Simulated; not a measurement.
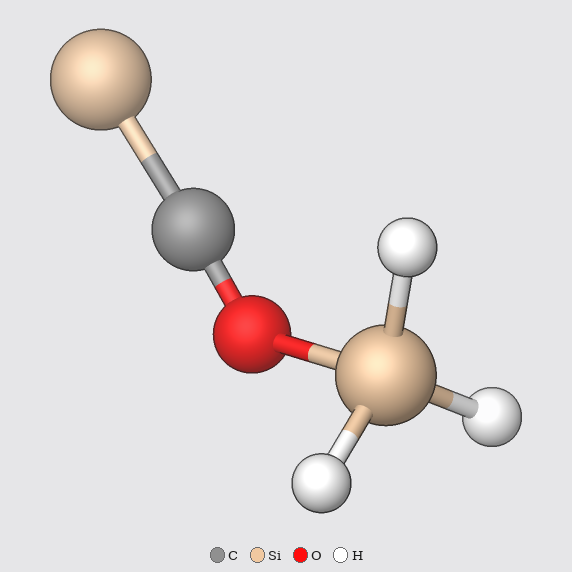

Source: calculation with the program.

A ball-and-stick model of a molecule.

Charge +1, singlet.

Count the atoms of each element.

Answer. CH3OSi2(+), 7 atoms: 1 carbon, 3 hydrogen, 1 oxygen and 2 silicon.

How many atoms are distinct by symmetry?

Answer. 6: 1 C, 1 Si, 1 O, 1 Si, 2 H, 1 H.

Give the symmetry (Schoenflies symbol).

Answer. Cs.

Count the bonded pairs by element.

Answer. 3 Si–H, 1 C–Si, 1 O–Si, 1 C–O. Sticks follow a distance rule.

The PBE0-D4/def2-TZVP run behind this (7 atoms in its input) needed 30 s (wall time) on 2 threads of Arm Neoverse V2. The host was shared with other jobs. The program was a development build.
